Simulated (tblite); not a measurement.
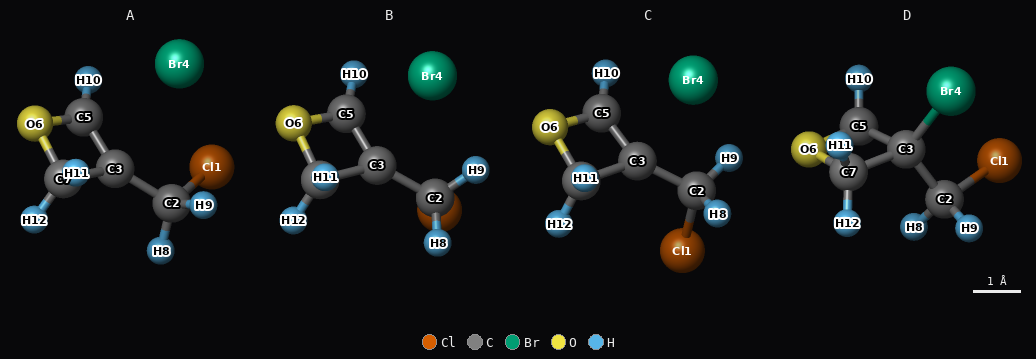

4 geometries from one relaxation of C4H5BrClO (multiplicity 2), in shuffled order. The picture is a ball-and-stick view, seen at a tilt.

Level of theory: tblite 0.8.0, GFN2-xTB geometry optimisation, gas phase. 

Put them in the order of the run, from the start to the converged end.

Answer. D, A, B, C. They are steps 0, 91, 120, 148, at +18.8 kcal/mol, +2.16 kcal/mol, +1.43 kcal/mol relative to the last. Over 148 geometry steps the energy falls by 18.8 kcal/mol. The atom that moves furthest after the best rigid fit is Cl1 (2.32 Å). By element the largest moves are Cl 2.32 Å, H 2.08 Å, Br 0.65 Å, O 0.53 Å, C 0.43 Å. Among the contacts that change: Cl1–Br4 3.285 → 5.063 Å, C3–Br4 1.888 → 2.856 Å, Br4–C7 2.832 → 3.436 Å, C2–Br4 2.866 → 3.276 Å. Bonds break, among them: C3–Br4 (1.89 → 2.86 Å). Among the angles between lasting bonds that change: C2–C3–C5 109.8° → 138.3°, C2–C3–C7 114.8° → 134.0°, C3–C5–H10 120.9° → 139.1°.

The GFN2-xTB geometry optimisation behind this (12 atoms in its input) needed 1.2 s on one thread of Arm Neoverse V1, with a peak memory of 0.18 GiB. The host was shared, so the time is rough.
